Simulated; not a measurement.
## Electronic structure of C6H5NO2 in real space

```xyz
14

O     2.7067   -1.3084   -0.6153
N     1.7944   -1.4518    0.1693
O     1.7505   -2.2977    1.0359
C     0.6569   -0.5315    0.0619
C     0.6820    0.4483   -0.9147
C    -0.3948    1.3132   -1.0096
C    -1.4684    1.1880   -0.1385
C    -1.4718    0.1970    0.8335
C    -0.4020   -0.6751    0.9410
H     1.5338    0.5178   -1.5770
H    -0.3952    2.0878   -1.7668
H    -2.3086    1.8680   -0.2177
H    -2.3112    0.1021    1.5116
H    -0.3724   -1.4577    1.6865
```

Geometry: PBE0-D4/def2-TZVP.

Computed with an electronic-structure code, RKS PBE0-D4/def2-TZVPP.

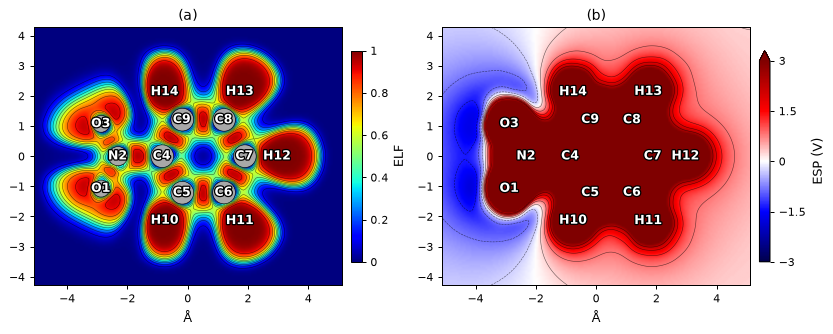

Figure 1. (a) electron localisation function; (b) molecular electrostatic potential on the molecular plane. Grey discs cover the atomic cores in the ELF map.

> What does the map show?

Atoms in the plane: O, N, C and H. N–O (1.21 Å): the ELF peaks at about 0.85 between the atoms; a covalent bond. C–C (1.38 Å): the ELF peaks at about 0.95 between the atoms (localised, covalent bonding). C–N (1.47 Å): the ELF peaks at about 0.95 between the atoms, as expected for a covalent bond. C–H (1.08 Å): the ELF climbs to about 1 towards the hydrogen, as it does in any bond to H: a covalent bond by its length. The ELF also peaks beside O1 and O3, away from the bonds: lone-pair regions. In this plane, outside the dense part of the molecule, the potential is most negative (−1.8 V) near O1 and O3.

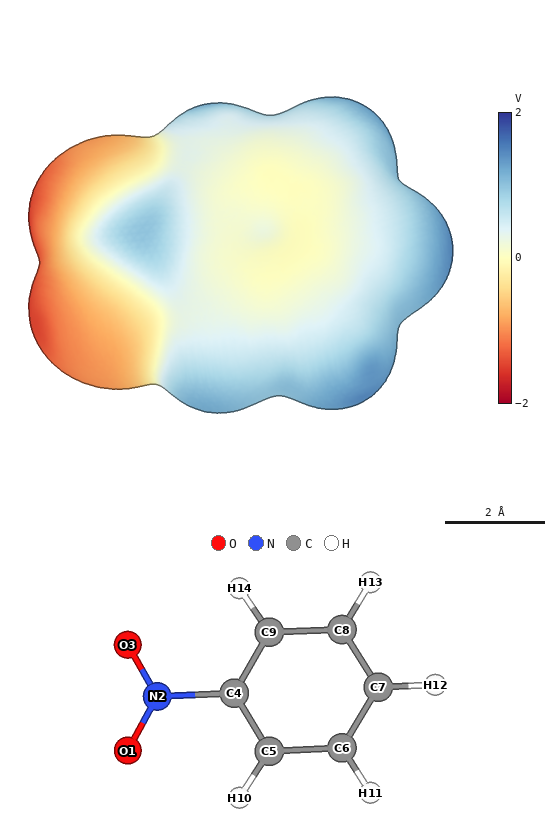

Figure 2. The molecular electrostatic potential painted on the density surface at 0.002 e/bohr³, seen at a tilt; red is negative and blue positive. The bare structure is drawn below in the same view.

> Where is the surface potential most negative and most positive?

The most negative region (about −1.5 V) lies over O1 and O3, the most positive (about +1.4 V) over H11, H12 and H13.

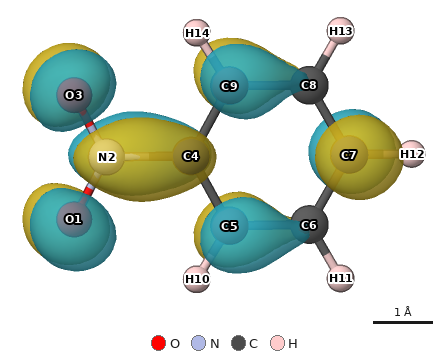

Figure 3. One frontier orbital at ±0.1 Å⁻³ᐟ² (yellow and cyan are the two phases), seen across its widest extent.

> Which orbital is it: HOMO or LUMO?

The LUMO, at −2.47 eV. By Hirshfeld shares it lies mainly on N2 (about 20 %), O1 (about 20 %), O3 (about 20 %), C7 (about 10 %), C4 (about 10 %), C5 (about 5 %) and C9 (about 5 %); it changes sign across the molecular plane (π type); π-bonding across N2–C4; π-antibonding (a node) across O1–N2 and N2–O3.

Timing: the PBE0-D4/def2-TZVPP single point behind this (14 atoms in its input) took 8 s of wall time on one NVIDIA H100 GPU, with 2 threads of AMD EPYC 7R13. The command was `dft run in.yaml --threads 2 --pin off --events-out ev --progress --plain --max-ram 32768MiB --backend cuda --devices 0, --max-vram 18GiB`. The host and GPU were shared, so the time is rough. The program was a development build.
